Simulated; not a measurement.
# States layer by layer in 1T-CdCl₂ under In₂S₂

The density of states of 1T-CdCl₂ under In₂S₂, projected onto the atoms of each layer (PBE-D3(BJ), 12 × 12 k-points in the plane). Symbols along the top name the layers, the dashed line is the valence edge. The brightest or darkest 1 % of values share one colour.

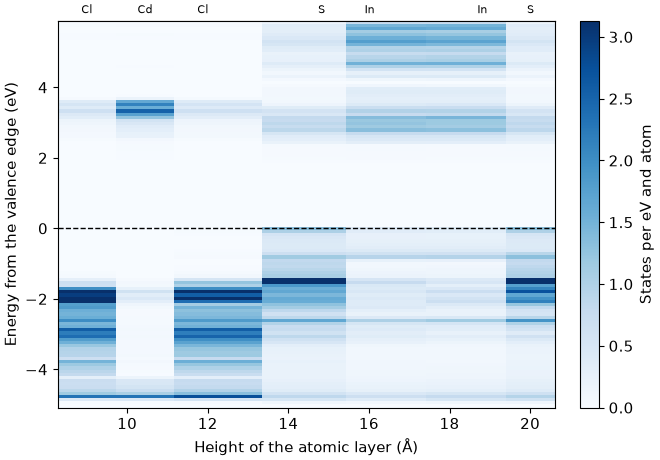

The lower sheet, 1T-CdCl₂, has hardly any states from −1.5 to 3.0 eV, the upper one, In₂S₂, from 0.0 to 2.5 eV. The gap of In₂S₂ lies inside that of 1T-CdCl₂, so electrons and holes both gather in In₂S₂: a straddling (type-I) alignment. Spin–orbit coupling is left out. Both sheets share one cell in the plane, so at least one of them is strained.

Values given without a source come from calculations.

The run (SCF, bands and DOS, PBE-D3(BJ), CdIn2S2Cl2, 7 atoms, k-mesh 12×12×1, cutoff 420 eV) took 37 s on 2 threads of Intel Xeon at 2.70GHz, shared host.
